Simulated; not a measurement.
Run report: C$_{2}$H$_{7}$OPS, nudged elastic band

- system: C$_{2}$H$_{7}$OPS, SMILES CC(O)SP
- method: RKS PBE0/def2-SVP

It belongs to a series of runs on one base structure; here: band between the two ends. Figures and captions count atoms from 1; the log counts them from 0 in places.

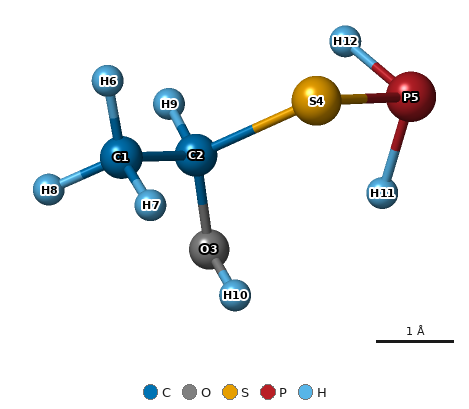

Fig. 1: The input geometry (ball-and-stick view, seen at a tilt; atoms are numbered from 1 in the order of the input).

The input
```yaml
crystal:
  periodic: [false, false, false]
  atoms:
    - { symbol: C, position_ang: [-1.680784, 0.487444, -0.222884] }
    - { symbol: C, position_ang: [-0.265711, -0.058411, -0.248447] }
    - { symbol: O, position_ang: [-0.18013, -1.36848, 0.198917] }
    - { symbol: S, position_ang: [0.791267, 1.106442, 0.736177] }
    - { symbol: P, position_ang: [2.732552, 0.27333, 0.556261] }
    - { symbol: H, position_ang: [-1.730272, 1.495409, -0.65911] }
    - { symbol: H, position_ang: [-2.059101, 0.543817, 0.810927] }
    - { symbol: H, position_ang: [-2.337885, -0.182201, -0.797758] }
    - { symbol: H, position_ang: [0.132633, -0.058732, -1.275166] }
    - { symbol: H, position_ang: [-0.497358, -1.389571, 1.1114] }
    - { symbol: H, position_ang: [2.359983, -1.098604, 0.695805] }
    - { symbol: H, position_ang: [2.811906, 0.194456, -0.872023] }
basis:
  gaussian: { orbitals: def2-SVP }
hamiltonian:
  xc: pbe0
neb:
  order_check: false
  images: 5
  f_tol: 0.05
  max_iterations: 60
  final_atoms:
    - { symbol: C, position_ang: [-1.74772945, 0.5663098, -0.2086049] }
    - { symbol: C, position_ang: [-0.35930033, -0.02930027, -0.19212017] }
    - { symbol: O, position_ang: [-0.41568175, -1.26048248, 0.43320096] }
    - { symbol: S, position_ang: [0.7560697, 1.19550296, 0.66636889] }
    - { symbol: P, position_ang: [2.65971948, 0.29380571, 0.56348792] }
    - { symbol: H, position_ang: [-1.75322456, 1.54639488, -0.70498869] }
    - { symbol: H, position_ang: [-2.11908698, 0.67987507, 0.82037052] }
    - { symbol: H, position_ang: [-2.42488197, -0.11309078, -0.74704222] }
    - { symbol: H, position_ang: [0.04460527, -0.1081872, -1.22039403] }
    - { symbol: H, position_ang: [0.4488669, -1.68266934, 0.36665038] }
    - { symbol: H, position_ang: [2.34057177, -1.01289738, 1.06361703] }
    - { symbol: H, position_ang: [2.6471719, -0.13036196, -0.8064467] }
  initial_path:
    images:
      - { positions_ang: [[-1.680784, 0.487444, -0.222884], [-0.265711, -0.058411, -0.248447], [-0.18013, -1.36848, 0.198917], [0.791267, 1.106442, 0.736177], [2.732552, 0.27333, 0.556261], [-1.730272, 1.495409, -0.65911], [-2.059101, 0.543817, 0.810927], [-2.337885, -0.182201, -0.797758], [0.132633, -0.058732, -1.275166], [-0.497358, -1.389571, 1.1114], [2.359983, -1.098604, 0.695805], [2.811906, 0.194456, -0.872023]] }
      - { positions_ang: [[-1.65509464, 0.4653008, -0.1991674], [-0.25170245, -0.05361965, -0.22901289], [-0.18745755, -1.3485975, 0.27769522], [0.8410835, 1.11739339, 0.71261746], [2.76572217, 0.30390938, 0.52707395], [-1.73812772, 1.48019366, -0.6612868], [-2.04243886, 0.54524875, 0.82752507], [-2.31565565, -0.19887143, -0.76173639], [0.12823252, -0.08590736, -1.24506735], [-0.72260326, -1.4279567, 0.95468797], [2.41917359, -1.06224504, 0.71450768], [2.83596835, 0.2100507, -0.88373753]] }
      - { positions_ang: [[-1.62940528, 0.4431576, -0.17545079], [-0.23769391, -0.0488283, -0.20957877], [-0.1947851, -1.328715, 0.35647343], [0.89089999, 1.12834478, 0.68905792], [2.79889235, 0.33448876, 0.49788691], [-1.74598345, 1.46497832, -0.6634636], [-2.02577671, 0.5466805, 0.84412314], [-2.29342629, -0.21554186, -0.72571478], [0.12383204, -0.11308273, -1.21496869], [-0.94784851, -1.4663424, 0.79797594], [2.47836418, -1.02588608, 0.73321036], [2.86003069, 0.2256454, -0.89545206]] }
      - { positions_ang: [[-1.60371592, 0.4210144, -0.15173419], [-0.22368536, -0.04403694, -0.19014466], [-0.20211265, -1.30883249, 0.43525165], [0.94071649, 1.13929617, 0.66549839], [2.83206252, 0.36506813, 0.46869986], [-1.75383917, 1.44976298, -0.6656404], [-2.00911457, 0.54811225, 0.8607212], [-2.27119694, -0.23221229, -0.68969317], [0.11943155, -0.14025809, -1.18487004], [-1.17309377, -1.5047281, 0.6412639], [2.53755477, -0.98952712, 0.75191304], [2.88409304, 0.24124009, -0.90716659]] }
      - { positions_ang: [[-1.65172043, 0.4694462, -0.17069109], [-0.26889035, -0.03912472, -0.19080317], [-0.27330235, -1.29271582, 0.43456809], [0.87916756, 1.15803177, 0.66578855], [2.77461484, 0.34131399, 0.50029588], [-1.7536343, 1.48197361, -0.67875649], [-2.04577204, 0.59203319, 0.84727098], [-2.32242528, -0.19250512, -0.70880952], [0.09448946, -0.12956779, -1.19671137], [-0.63244021, -1.56404184, 0.54972606], [2.47189377, -0.99731721, 0.85581437], [2.80511933, 0.11737274, -0.87359329]] }
      - { positions_ang: [[-1.69972494, 0.517878, -0.18964799], [-0.31409534, -0.03421249, -0.19146167], [-0.34449205, -1.27659915, 0.43388453], [0.81761863, 1.17676736, 0.66607872], [2.71716716, 0.31755985, 0.5318919], [-1.75342943, 1.51418424, -0.69187259], [-2.08242951, 0.63595413, 0.83382075], [-2.37365362, -0.15279795, -0.72792587], [0.06954737, -0.11887749, -1.2085527], [-0.09178666, -1.62335559, 0.45818822], [2.40623277, -1.0051073, 0.9597157], [2.72614562, -0.00649461, -0.84002]] }
      - { positions_ang: [[-1.74772945, 0.5663098, -0.2086049], [-0.35930033, -0.02930027, -0.19212017], [-0.41568175, -1.26048248, 0.43320096], [0.7560697, 1.19550296, 0.66636889], [2.65971948, 0.29380571, 0.56348792], [-1.75322456, 1.54639488, -0.70498869], [-2.11908698, 0.67987507, 0.82037052], [-2.42488197, -0.11309078, -0.74704222], [0.04460527, -0.1081872, -1.22039403], [0.4488669, -1.68266934, 0.36665038], [2.34057177, -1.01289738, 1.06361703], [2.6471719, -0.13036196, -0.8064467]] }
```

Launched with:
```bash
dft run input.yaml --threads 2 --pin off --max-ram 3072MiB --backend cpu --events-out ev --progress --plain --runs-dir out
```

The program's output
```
Engine: dft, aarch64-unknown-linux-gnu
Functional definition: PBE0
  parameter a = 0.25
  parameter kappa = 0.804
  parameter beta = 0.06672455060314922
  exchange = (1 - a)*pbe_x(kappa = kappa, mu = beta*pi^2/3) + a*exact_x
  correlation = pbe_c(beta = beta)
1212 factors; integrals over basis functions are off by at most 3.1e-4 eV
mean field evaluation 1: about -24332.9105 eV, gradient 4.8e1 eV
mean field evaluation 2: about -24329.6594 eV, gradient 6.2e1 eV
mean field evaluation 4: about -24337.8408 eV, gradient 2.3e0 eV
mean field evaluation 8: about -24337.8874 eV, gradient 1.9e-1 eV
mean field evaluation 16: about -24337.8874 eV, gradient 2.4e-5 eV
mean field -24337.88744827 eV, -894.4008669111 hartree, gradient 2.4e-5 eV, S^2 0.000000; 0 other end points of the search recorded, 0 dependent functions left out
the calculation of the forces begins
reference -24337.88747336 eV, -894.4008678335 hartree; 29, 29 occupied and 84, 84 virtual orbitals, 1212 factors
1212 factors; integrals over basis functions are off by at most 3.4e-4 eV
mean field evaluation 32: about -24337.8079 eV, gradient 2.9e-5 eV
mean field -24337.80791336 eV, -894.3979440573 hartree, gradient 2.8e-5 eV, S^2 0.000000; 0 other end points of the search recorded, 0 dependent functions left out
[... from here on the field's lines of each further geometry are left out, up to the last ...]
NEB iter   1: max|band force component| = 2.292e2 eV/Å  barrier→ = 38.0759 eV  barrier← = 37.9964 eV  Δτ_max = 0.2000 Å  (189 SCF iters)
NEB iter   2: max|band force component| = 3.483e1 eV/Å  barrier→ = 6.3869 eV  barrier← = 6.3074 eV  Δτ_max = 0.2000 Å  (148 SCF iters)
NEB iter   3: max|band force component| = 2.561e1 eV/Å  barrier→ = 3.4389 eV  barrier← = 3.3594 eV  Δτ_max = 0.1998 Å  (139 SCF iters)
NEB iter   4: max|band force component| = 1.290e1 eV/Å  barrier→ = 1.9957 eV  barrier← = 1.9162 eV  Δτ_max = 0.1817 Å  (141 SCF iters)
NEB iter   5: max|band force component| = 7.719e0 eV/Å  barrier→ = 1.1771 eV  barrier← = 1.0976 eV  Δτ_max = 0.1938 Å  (145 SCF iters)
NEB iter   6: max|band force component| = 3.567e0 eV/Å  barrier→ = 0.6016 eV  barrier← = 0.5221 eV  Δτ_max = 0.1929 Å  (140 SCF iters)
NEB iter   7: max|band force component| = 2.179e0 eV/Å  barrier→ = 0.4586 eV  barrier← = 0.3791 eV  Δτ_max = 0.0997 Å  (148 SCF iters)
NEB iter   8: max|band force component| = 1.420e0 eV/Å  barrier→ = 0.4734 eV  barrier← = 0.3939 eV  Δτ_max = 0.0508 Å  (146 SCF iters)
NEB iter   9: max|band force component| = 1.221e0 eV/Å  barrier→ = 0.3025 eV  barrier← = 0.2229 eV  Δτ_max = 0.0511 Å  (140 SCF iters)
NEB iter  10: max|band force component| = 1.051e0 eV/Å  barrier→ = 0.2343 eV  barrier← = 0.1548 eV  Δτ_max = 0.0501 Å  (138 SCF iters)
NEB iter  11: max|band force component| = 6.039e-1 eV/Å  barrier→ = 0.1896 eV  barrier← = 0.1101 eV  Δτ_max = 0.1004 Å  (145 SCF iters)
NEB iter  12: max|band force component| = 3.610e-1 eV/Å  barrier→ = 0.1951 eV  barrier← = 0.1156 eV  CI = image 2  Δτ_max = 0.0998 Å  (145 SCF iters)
NEB iter  13: max|band force component| = 3.552e-1 eV/Å  barrier→ = 0.1903 eV  barrier← = 0.1108 eV  CI = image 2  Δτ_max = 0.0949 Å  (144 SCF iters)
NEB iter  14: max|band force component| = 7.546e-2 eV/Å  barrier→ = 0.1898 eV  barrier← = 0.1103 eV  CI = image 2  Δτ_max = 0.0175 Å  (145 SCF iters)
NEB iter  15: max|band force component| = 5.458e-2 eV/Å  barrier→ = 0.1895 eV  barrier← = 0.1100 eV  CI = image 2  Δτ_max = 0.0360 Å  (117 SCF iters)
the calculation of the forces begins
reference -24337.76551109 eV, -894.3963858027 hartree; 29, 29 occupied and 84, 84 virtual orbitals, 1212 factors
1212 factors; integrals over basis functions are off by at most 4.3e-4 eV
mean field -24337.69802954 eV, -894.3939059015 hartree, gradient 7.7e-6 eV, S^2 0.000000; 1 other end points of the search recorded, 0 dependent functions left out
the calculation of the forces begins
reference -24337.69805438 eV, -894.3939068142 hartree; 29, 29 occupied and 84, 84 virtual orbitals, 1212 factors
NEB iter  16: max|band force component| = 3.510e-2 eV/Å  barrier→ = 0.1894 eV  barrier← = 0.1099 eV  CI = image 2  Δτ_max = 0.0000 Å  (269 SCF iters)
```

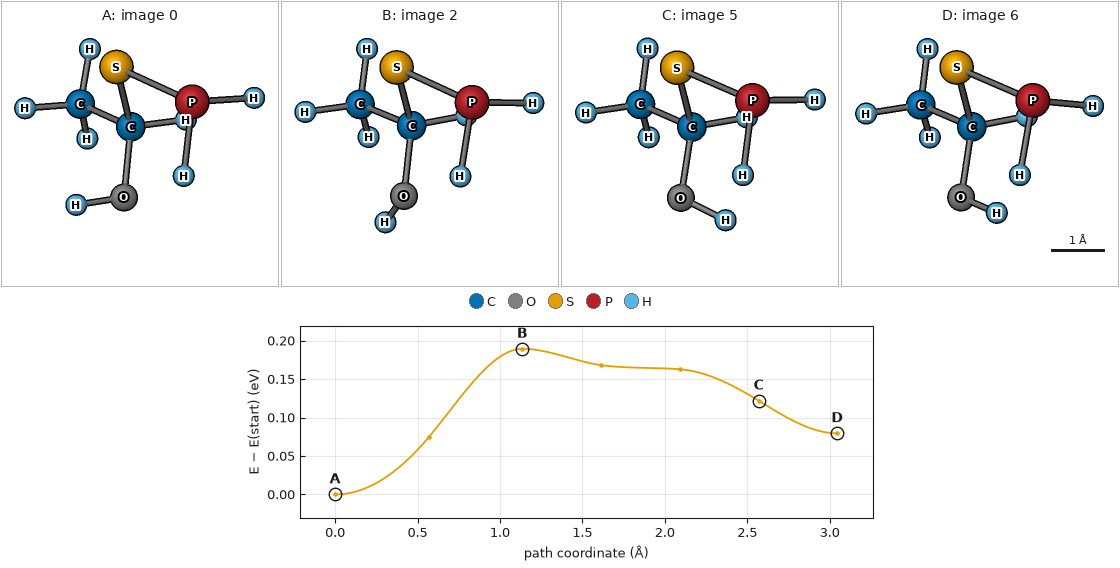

Fig. 2: Images of the last band (counted from 0; ball-and-stick, seen at a tilt) above the energy along the path; the line is a cubic interpolation that uses the forces. The highest image is number 2, 0.189 eV above the start and 0.110 eV above the end (the climbing image); the end lies 0.080 eV above the start. The path is 3.05 Å long. The band converged in 16 iterations.

```
Total energy: -24337.69805438 eV, -894.3939068142 hartree
Atom 0 at    -1.649003     0.493611    -0.140395 Å, force     0.002700     0.005237    -0.002004 eV/Å
Atom 1 at    -0.226171    -0.028139    -0.179907 Å, force     0.006380    -0.011404     0.004260 eV/Å
Atom 2 at    -0.081533    -1.252752     0.474138 Å, force    -0.003812     0.012964    -0.003068 eV/Å
Atom 3 at     0.852309     1.229264     0.615209 Å, force     0.006765     0.003239    -0.004078 eV/Å
Atom 4 at     2.787900     0.379368     0.472321 Å, force    -0.003754     0.001747     0.004859 eV/Å
Atom 5 at    -1.735109     1.457685    -0.661501 Å, force    -0.002121    -0.002070     0.001701 eV/Å
Atom 6 at    -1.979793     0.624632     0.901406 Å, force     0.001842    -0.003345     0.001594 eV/Å
Atom 7 at    -2.325654    -0.219998    -0.640147 Å, force    -0.001019    -0.001356    -0.000697 eV/Å
Atom 8 at     0.121464    -0.107150    -1.228316 Å, force    -0.000684     0.004575    -0.004243 eV/Å
Atom 9 at    -0.922833    -1.719286     0.436038 Å, force    -0.005924    -0.008893     0.002802 eV/Å
Atom 10 at     2.458772    -0.941132     0.902040 Å, force     0.000291    -0.001100     0.000160 eV/Å
Atom 11 at     2.776750     0.028796    -0.916787 Å, force    -0.000665     0.000406    -0.001285 eV/Å
Dipole moment:    -0.499842    -0.334819    -0.322554 e Å
this run last wrote the band of iteration 16 to [file]
```

The last band as extended XYZ (Å, eV, eV/Å)
```
12
Properties=species:S:1:pos:R:3:forces:R:3 image=0 energy=-24337.88745
C    -1.6808    0.4874   -0.2229   -0.0024   0.0005  -0.0012
C    -0.2657   -0.0584   -0.2484   -0.0004   0.0056   0.0062
O    -0.1801   -1.3685    0.1989    0.0003  -0.0036   0.0017
S     0.7913    1.1064    0.7362    0.0031  -0.0119  -0.0028
P     2.7326    0.2733    0.5563    0.0104   0.0078  -0.0008
H    -1.7303    1.4954   -0.6591    0.0002  -0.0004  -0.0002
H    -2.0591    0.5438    0.8109    0.0005  -0.0009  -0.0010
H    -2.3379   -0.1822   -0.7978   -0.0010   0.0004  -0.0006
H     0.1326   -0.0587   -1.2752   -0.0015  -0.0004  -0.0012
H    -0.4974   -1.3896    1.1114    0.0005   0.0015  -0.0027
H     2.3600   -1.0986    0.6958   -0.0083   0.0024  -0.0002
H     2.8119    0.1945   -0.8720   -0.0015  -0.0011   0.0027
12
Properties=species:S:1:pos:R:3:forces:R:3 image=1 energy=-24337.81299
C    -1.6572    0.4789   -0.1762   -0.0029  -0.0082  -0.0182
C    -0.2364   -0.0441   -0.2417    0.0009  -0.0174  -0.0366
O    -0.1131   -1.3512    0.2039   -0.0222  -0.0416  -0.1474
S     0.8257    1.1690    0.6852   -0.0143  -0.0268   0.0369
P     2.7712    0.3552    0.5062   -0.0153  -0.0146   0.0180
H    -1.7406    1.4661   -0.6516   -0.0038   0.0049   0.0052
H    -1.9843    0.5804    0.8723   -0.0011  -0.0240  -0.0149
H    -2.3342   -0.2183   -0.6935   -0.0052   0.0017  -0.0279
H     0.1400   -0.0310   -1.2767    0.0092   0.0419  -0.0265
H    -0.8160   -1.5377    0.8339    0.0569   0.0915   0.2197
H     2.4543   -0.9884    0.8701   -0.0001  -0.0268  -0.0182
H     2.7677    0.0659   -0.8977   -0.0021   0.0193   0.0098
12
Properties=species:S:1:pos:R:3:forces:R:3 image=2 energy=-24337.69803
C    -1.6490    0.4936   -0.1404    0.0027   0.0052  -0.0020
C    -0.2262   -0.0281   -0.1799    0.0064  -0.0114   0.0043
O    -0.0815   -1.2528    0.4741   -0.0038   0.0130  -0.0031
S     0.8523    1.2293    0.6152    0.0068   0.0032  -0.0041
P     2.7879    0.3794    0.4723   -0.0038   0.0017   0.0049
H    -1.7351    1.4577   -0.6615   -0.0021  -0.0021   0.0017
H    -1.9798    0.6246    0.9014    0.0018  -0.0033   0.0016
H    -2.3257   -0.2200   -0.6401   -0.0010  -0.0014  -0.0007
H     0.1215   -0.1071   -1.2283   -0.0007   0.0046  -0.0042
H    -0.9228   -1.7193    0.4360   -0.0059  -0.0089   0.0028
H     2.4588   -0.9411    0.9020    0.0003  -0.0011   0.0002
H     2.7767    0.0288   -0.9168   -0.0007   0.0004  -0.0013
12
Properties=species:S:1:pos:R:3:forces:R:3 image=3 energy=-24337.71931
C    -1.6665    0.5381   -0.1316   -0.0023   0.0044   0.0000
C    -0.2549   -0.0191   -0.1289   -0.0046  -0.0009   0.0028
O    -0.1474   -1.1897    0.6287   -0.0106   0.0034   0.0050
S     0.8495    1.2467    0.5942    0.0086   0.0071  -0.0049
P     2.7719    0.3648    0.4642   -0.0015  -0.0016   0.0040
H    -1.7297    1.4737   -0.7062    0.0005  -0.0011  -0.0006
H    -1.9982    0.7254    0.9003   -0.0005   0.0029   0.0016
H    -2.3554   -0.1904   -0.5899   -0.0025   0.0015   0.0026
H     0.0937   -0.1827   -1.1683   -0.0036  -0.0054   0.0031
H    -0.6578   -1.8774    0.1853    0.0206  -0.0082  -0.0140
H     2.4130   -0.9431    0.9077   -0.0019  -0.0001   0.0009
H     2.7589   -0.0014   -0.9214   -0.0022  -0.0018  -0.0005
12
Properties=species:S:1:pos:R:3:forces:R:3 image=4 energy=-24337.72464
C    -1.6959    0.5601   -0.1535   -0.0191  -0.0072  -0.0275
C    -0.2948   -0.0193   -0.1223   -0.0045  -0.0070   0.0165
O    -0.2319   -1.1747    0.6620    0.0019  -0.0007   0.0175
S     0.8221    1.2717    0.5663   -0.0115   0.0065  -0.0237
P     2.7286    0.3596    0.5104    0.0064   0.0014   0.0171
H    -1.7357    1.4798   -0.7548   -0.0045   0.0116   0.0075
H    -2.0361    0.7818    0.8683    0.0114   0.0060   0.0155
H    -2.3885   -0.1753   -0.5923    0.0073   0.0022   0.0038
H     0.0589   -0.2208   -1.1502    0.0060   0.0025  -0.0122
H    -0.2315   -1.9402    0.0798    0.0169   0.0017  -0.0135
H     2.3296   -0.9270    0.9838   -0.0017  -0.0124   0.0013
H     2.7522   -0.0508   -0.8636   -0.0087  -0.0047  -0.0022
12
Properties=species:S:1:pos:R:3:forces:R:3 image=5 energy=-24337.76549
C    -1.7261    0.5758   -0.1848    0.0062   0.0036  -0.0055
C    -0.3422   -0.0347   -0.1495   -0.0295  -0.0157   0.0248
O    -0.3875   -1.2233    0.5690   -0.0486   0.0239  -0.0383
S     0.7850    1.2379    0.6075   -0.0064  -0.0071  -0.0201
P     2.6923    0.3378    0.5652   -0.0098  -0.0170   0.0139
H    -1.7346    1.5181   -0.7499   -0.0024   0.0098   0.0077
H    -2.0759    0.7673    0.8402   -0.0068   0.0045   0.0046
H    -2.4181   -0.1374   -0.6567   -0.0118   0.0187  -0.0054
H     0.0386   -0.1991   -1.1736   -0.0145   0.0079  -0.0139
H     0.1841   -1.8683    0.1459    0.1311  -0.0011   0.0345
H     2.3186   -0.9624    1.0310    0.0076  -0.0127   0.0024
H     2.7430   -0.0669   -0.8102   -0.0151  -0.0148  -0.0046
12
Properties=species:S:1:pos:R:3:forces:R:3 image=6 energy=-24337.80791
C    -1.7477    0.5663   -0.2086    0.0032   0.0029  -0.0020
C    -0.3593   -0.0293   -0.1921    0.0009  -0.0002  -0.0039
O    -0.4157   -1.2605    0.4332    0.0018  -0.0027   0.0000
S     0.7561    1.1955    0.6664   -0.0023   0.0002  -0.0001
P     2.6597    0.2938    0.5635   -0.0001  -0.0003   0.0005
H    -1.7532    1.5464   -0.7050    0.0000  -0.0016   0.0008
H    -2.1191    0.6799    0.8204   -0.0007   0.0005   0.0022
H    -2.4249   -0.1131   -0.7470    0.0001  -0.0006  -0.0006
H     0.0446   -0.1082   -1.2204   -0.0013   0.0001   0.0038
H     0.4489   -1.6827    0.3666   -0.0026   0.0015   0.0003
H     2.3406   -1.0129    1.0636    0.0006   0.0002   0.0003
H     2.6472   -0.1304   -0.8064    0.0004   0.0000  -0.0014
```

Summary

```json
{"quantity": "outcome", "value": "converged"}
{"quantity": "highest image above the start", "value": "0.189 eV"}
{"quantity": "highest image above the end", "value": "0.110 eV"}
{"quantity": "hardware", "value": "2 threads of Arm Neoverse V1, 24 GiB of memory available, shared host"}
{"quantity": "wall time", "value": "4.4 min (CPU time 8.6 min)"}
{"quantity": "peak memory", "value": "0.27 GiB"}
```

Notes

Whether the highest image is a saddle point, and of what order, was not checked.
